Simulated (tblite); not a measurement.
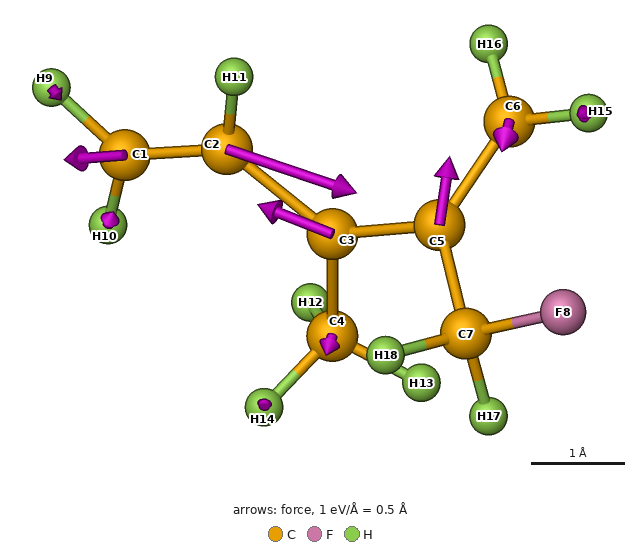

Starting geometry of C7H10F (multiplicity 2) with the computed forces as purple arrows. Style: ball-and-stick. Shown at a tilt.

All numbers below come from GFN2-xTB geometry optimisation, gas phase (tblite 0.8.0). 

### Is this structure relaxed? If not, where do the atoms go?

It isn't relaxed: the largest force vector, on C2, is 3.10 eV/Å. The final displacements have little in common with the starting forces (cosine between the two patterns 0.07). The energy falls by 34.7 kJ/mol in 111 geometry steps. The atom that moves furthest after the best rigid fit is H12 (1.42 Å). Largest moves by element: H 1.42 Å, C 0.79 Å, F 0.60 Å. Among the contacts that change: C2–C3 1.467 → 1.414 Å, C1–C2 1.326 → 1.351 Å, C3–C5 1.451 → 1.429 Å, C1–H10 1.090 → 1.075 Å. Among the angles between lasting bonds that change: C3–C5–C6 120.1° → 125.8°, C6–C5–C7 122.8° → 117.8°, C2–C3–C5 123.6° → 121.0°. Groups turn about C3–C5 by about 60°, C3–C4 by about 45°. Cost: 0.56 s on 1 thread of Arm Neoverse V2, on a shared host.
